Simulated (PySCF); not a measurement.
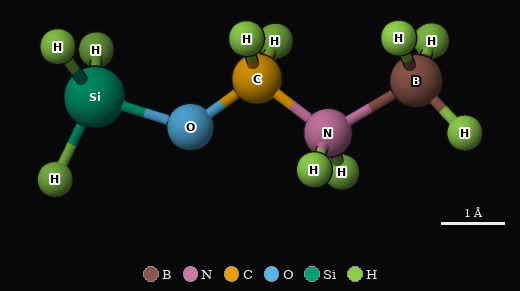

The starting structure (ball-and-stick view, seen at a tilt).

Run report: CH₁₀BNOSi, geometry relaxation

CH₁₀BNOSi, SMILES [BH3-][NH2+]CO[SiH3], computed with PBE0-D3(BJ)/def2-SVP geometry optimisation, gas phase (PySCF 2.14.0).

It belongs to a series of runs on one base structure; here: H on C replaced by OSiH3.

**Log**
```
step   0  E = -487.86261531  max force = 0.025784
step   1  E = -487.87009623  max force = 0.009802
step   2  E = -487.87057672  max force = 0.003782
step   3  E = -487.87064163  max force = 0.000951
step   4  E = -487.87065100  max force = 0.000675
step   5  E = -487.87065200  max force = 0.000546
step   6  E = -487.87065171  max force = 0.000268
optimisation converged
```

**Trajectory as extended XYZ (Å, eV, eV/Å), 7 frames, from step=0 to step=6**
```
15
Properties=species:S:1:pos:R:3:forces:R:3 step=0 energy=-13275.41795
B     2.5161   -0.1027    0.2170   -1.3259   1.1345  -0.1797
N     0.9539   -0.1290    0.8246    0.8643   0.2685  -0.3457
C    -0.0887    0.0346   -0.1904    1.3149   0.2157   0.2309
O    -1.2906   -0.0116    0.4083   -1.2381  -0.1115   0.7994
Si   -2.7974    0.1104   -0.2893    0.2445   0.1074   0.8827
H     3.2013   -0.2188    1.1537    0.8207  -0.2339   1.1035
H     2.5720   -0.9757   -0.5669    0.0511  -0.9535  -0.7268
H     2.6252    0.9978   -0.3020   -0.0014   0.1180  -0.0610
H     0.8501   -1.0123    1.3189   -0.2357  -0.1312   0.0395
H     0.8879    0.6118    1.5316   -0.1266  -0.1550  -0.1833
H     0.0369   -0.7664   -0.9136    0.2731  -0.3904  -0.4872
H     0.0933    1.0004   -0.6763    0.2110   0.1842  -0.2304
H    -3.6299   -0.0165    0.9109   -0.5377  -0.0241   0.0981
H    -3.0086   -0.9420   -1.2594   -0.1732  -0.7065  -0.5955
H    -2.9367    1.4025   -0.9441   -0.1410   0.6778  -0.3446
15
Properties=species:S:1:pos:R:3:forces:R:3 step=1 energy=-13275.62152
B     2.0156    0.0760    0.1324    0.3929  -0.2066   0.0227
N     0.5297   -0.0229    0.7432   -0.3931  -0.0119   0.2157
C    -0.5344    0.0927   -0.2414   -0.5040  -0.0883  -0.0213
O    -1.7752    0.0340    0.4109    0.4748   0.0008  -0.0412
Si   -3.2992    0.1740   -0.2711   -0.0030  -0.0446  -0.1453
H     2.7695   -0.0532    1.1007   -0.0965   0.0033  -0.1851
H     2.1091   -0.8476   -0.6802    0.0018   0.1083   0.1087
H     2.1064    1.1790   -0.3895   -0.0419   0.0454  -0.0149
H     0.4112   -0.9064    1.2478    0.0594   0.0493  -0.0456
H     0.3989    0.7106    1.4442    0.0250   0.0003   0.0004
H    -0.4022   -0.7315   -0.9667   -0.0253   0.0632   0.0730
H    -0.3828    1.0468   -0.7715   -0.0208   0.0371  -0.0053
H    -4.2892    0.0540    0.8330    0.1062   0.0081   0.0330
H    -3.5157   -0.9248   -1.2657    0.0159   0.0683   0.0142
H    -3.4380    1.5006   -0.9475    0.0087  -0.0327  -0.0088
15
Properties=species:S:1:pos:R:3:forces:R:3 step=2 energy=-13275.63459
B     2.0157    0.0705    0.1327    0.1365  -0.0410   0.0048
N     0.5161   -0.0206    0.7482   -0.0220   0.0252   0.0268
C    -0.5445    0.0972   -0.2413   -0.1945  -0.0245   0.0767
O    -1.7697    0.0347    0.4166    0.1292  -0.0024   0.0097
Si   -3.2862    0.1713   -0.2782   -0.0763  -0.0089  -0.0385
H     2.7730   -0.0606    1.0882   -0.0419  -0.0013  -0.0385
H     2.1054   -0.8482   -0.6769   -0.0200   0.0211   0.0291
H     2.0994    1.1762   -0.3892   -0.0230   0.0096  -0.0040
H     0.4008   -0.9041    1.2502    0.0108  -0.0001  -0.0212
H     0.3896    0.7127    1.4500    0.0122  -0.0022  -0.0215
H    -0.4153   -0.7256   -0.9644    0.0287   0.0005  -0.0078
H    -0.3983    1.0539   -0.7702    0.0250   0.0098   0.0019
H    -4.2557    0.0535    0.8408    0.0125   0.0039   0.0137
H    -3.5015   -0.9247   -1.2711    0.0131   0.0193  -0.0128
H    -3.4250    1.4950   -0.9569    0.0095  -0.0089  -0.0182
15
Properties=species:S:1:pos:R:3:forces:R:3 step=3 energy=-13275.63636
B     2.0156    0.0687    0.1253    0.0090   0.0174  -0.0136
N     0.5166   -0.0190    0.7555   -0.0097   0.0028   0.0125
C    -0.5521    0.0988   -0.2263   -0.0349   0.0088  -0.0001
O    -1.7747    0.0343    0.4293    0.0441  -0.0069   0.0489
Si   -3.2844    0.1697   -0.2839   -0.0377   0.0041  -0.0095
H     2.7791   -0.0642    1.0712   -0.0033  -0.0016   0.0150
H     2.0910   -0.8498   -0.6824   -0.0069  -0.0098  -0.0077
H     2.0897    1.1754   -0.3977   -0.0022  -0.0061  -0.0014
H     0.4072   -0.9035    1.2560    0.0039  -0.0093   0.0042
H     0.3982    0.7143    1.4580    0.0089   0.0043  -0.0022
H    -0.4199   -0.7217   -0.9512    0.0158  -0.0035  -0.0220
H    -0.4047    1.0570   -0.7531    0.0086   0.0001  -0.0077
H    -4.2608    0.0554    0.8291   -0.0033   0.0016  -0.0016
H    -3.4855   -0.9244   -1.2807    0.0046  -0.0023  -0.0078
H    -3.4116    1.4904   -0.9703    0.0031   0.0004  -0.0071
15
Properties=species:S:1:pos:R:3:forces:R:3 step=4 energy=-13275.63661
B     2.0137    0.0669    0.1210   -0.0191   0.0119  -0.0039
N     0.5167   -0.0178    0.7589    0.0024  -0.0039  -0.0018
C    -0.5551    0.1018   -0.2198    0.0205   0.0024  -0.0111
O    -1.7756    0.0353    0.4376   -0.0091  -0.0020   0.0347
Si   -3.2828    0.1686   -0.2848   -0.0072   0.0025  -0.0106
H     2.7791   -0.0679    1.0649    0.0093   0.0000   0.0122
H     2.0810   -0.8527   -0.6862    0.0015  -0.0079  -0.0079
H     2.0865    1.1731   -0.4030    0.0038  -0.0053  -0.0012
H     0.4096   -0.9030    1.2590   -0.0020   0.0009   0.0017
H     0.4038    0.7157    1.4620    0.0027   0.0019  -0.0015
H    -0.4215   -0.7165   -0.9478    0.0015   0.0021  -0.0083
H    -0.4072    1.0609   -0.7455   -0.0023  -0.0008  -0.0005
H    -4.2663    0.0561    0.8220   -0.0021   0.0007  -0.0030
H    -3.4739   -0.9264   -1.2828    0.0001  -0.0041   0.0003
H    -3.4043    1.4871   -0.9767    0.0000   0.0015   0.0008
15
Properties=species:S:1:pos:R:3:forces:R:3 step=5 energy=-13275.63664
B     2.0125    0.0644    0.1178   -0.0147  -0.0013   0.0023
N     0.5172   -0.0168    0.7609    0.0017  -0.0029  -0.0085
C    -0.5572    0.1055   -0.2147    0.0281  -0.0027  -0.0189
O    -1.7768    0.0375    0.4446   -0.0186   0.0028   0.0195
Si   -3.2816    0.1678   -0.2855    0.0068  -0.0016  -0.0087
H     2.7803   -0.0720    1.0602    0.0045   0.0011   0.0018
H     2.0746   -0.8563   -0.6894    0.0024  -0.0016  -0.0006
H     2.0868    1.1696   -0.4074    0.0021  -0.0011  -0.0009
H     0.4102   -0.9021    1.2607   -0.0037   0.0024   0.0017
H     0.4087    0.7168    1.4646    0.0008   0.0013   0.0005
H    -0.4244   -0.7105   -0.9459   -0.0029   0.0029   0.0010
H    -0.4101    1.0656   -0.7390   -0.0042   0.0013   0.0048
H    -4.2713    0.0568    0.8158   -0.0012   0.0003  -0.0007
H    -3.4651   -0.9296   -1.2826   -0.0008  -0.0016   0.0035
H    -3.4001    1.4846   -0.9814   -0.0004   0.0006   0.0031
15
Properties=species:S:1:pos:R:3:forces:R:3 step=6 energy=-13275.63663
B     2.0118    0.0622    0.1164   -0.0041  -0.0061   0.0033
N     0.5173   -0.0163    0.7610    0.0035  -0.0015  -0.0050
C    -0.5578    0.1080   -0.2131    0.0138  -0.0041  -0.0115
O    -1.7770    0.0395    0.4482   -0.0114   0.0054   0.0057
Si   -3.2806    0.1677   -0.2854    0.0063  -0.0037  -0.0035
H     2.7806   -0.0749    1.0582    0.0002   0.0014  -0.0032
H     2.0718   -0.8589   -0.6906    0.0016   0.0009   0.0025
H     2.0879    1.1670   -0.4094    0.0004   0.0007  -0.0010
H     0.4093   -0.9015    1.2608   -0.0034   0.0020   0.0015
H     0.4110    0.7173    1.4650    0.0006   0.0004   0.0003
H    -0.4265   -0.7069   -0.9458   -0.0029   0.0020   0.0019
H    -0.4113    1.0688   -0.7361   -0.0033   0.0020   0.0049
H    -4.2731    0.0576    0.8135   -0.0002   0.0004   0.0003
H    -3.4609   -0.9317   -1.2808   -0.0007   0.0000   0.0022
H    -3.3985    1.4835   -0.9832   -0.0004   0.0003   0.0016
```

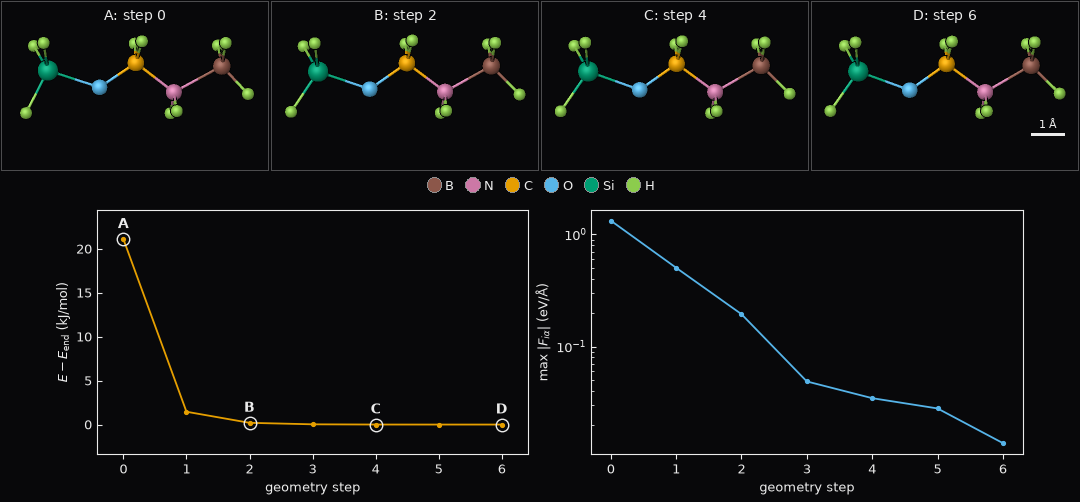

Frames of the relaxation (ball-and-stick view, seen at a tilt) above the curves, on which the letters mark them (steps are counted from 0).

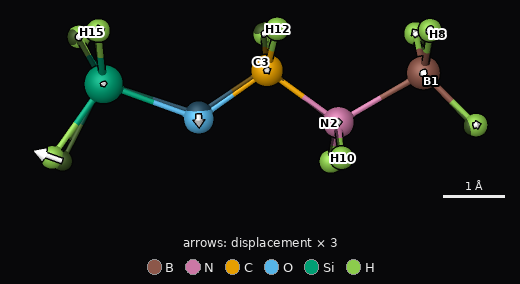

Start (faint) and end (solid) with the displacements as white arrows, magnified 3 times (ball-and-stick view, seen at a tilt). The two geometries are laid on each other by the best rigid fit. The largest move after the best rigid fit is that of H13, 0.19 Å. By element the largest moves are H 0.19 Å, O 0.09 Å, B 0.04 Å, C 0.04 Å, N 0.04 Å, Si 0.03 Å. Distances before and after: B1–H6 1.166 → 1.223 Å, B1–H7 1.175 → 1.226 Å, Si5–H14 1.447 → 1.494 Å, B1–N2 1.676 → 1.629 Å. Among the angles that change: O4–Si5–H13 99.5° → 105.7°, C3–O4–Si5 128.3° → 125.1°, B1–N2–H9 106.5° → 109.4°. The energy falls by 21.1 kJ/mol in 6 geometry steps. The largest force component goes from 1.3 to 0.014 eV/Å. (Atoms are counted from 1 in the order of the input.)

The run was set up as follows.

**Input file**
```
{"job": {"xc": "PBE0", "basis": "def2-SVP", "d3": "d3bj", "grid": 1, "shake": 0.01, "kind": "geom"}, "charge": 0, "multiplicity": 1}
B      2.516140    -0.102670     0.216960
N      0.953860    -0.128950     0.824610
C     -0.088700     0.034600    -0.190390
O     -1.290620    -0.011640     0.408320
Si    -2.797360     0.110420    -0.289280
H      3.201310    -0.218810     1.153710
H      2.572020    -0.975690    -0.566920
H      2.625150     0.997770    -0.302050
H      0.850120    -1.012320     1.318930
H      0.887850     0.611820     1.531580
H      0.036850    -0.766360    -0.913610
H      0.093300     1.000410    -0.676330
H     -3.629940    -0.016460     0.910940
H     -3.008580    -0.941970    -1.259430
H     -2.936740     1.402480    -0.944070
```

The first line tells a small driver script what to run in PySCF; the rest is the geometry in Å.

Launch command:
```bash
OMP_NUM_THREADS=1 python <driver script> task.json out
```

**Summary**

- outcome: converged
- total energy: −487.870652 hartree
- dipole moment: 5.32 D
- point group: Cs
- hardware: 1 CPU thread, shared host
- wall time: 40 s
- peak memory: 0.51 GiB

Hardware: one thread of Arm Neoverse V1. The machine was shared with other jobs.
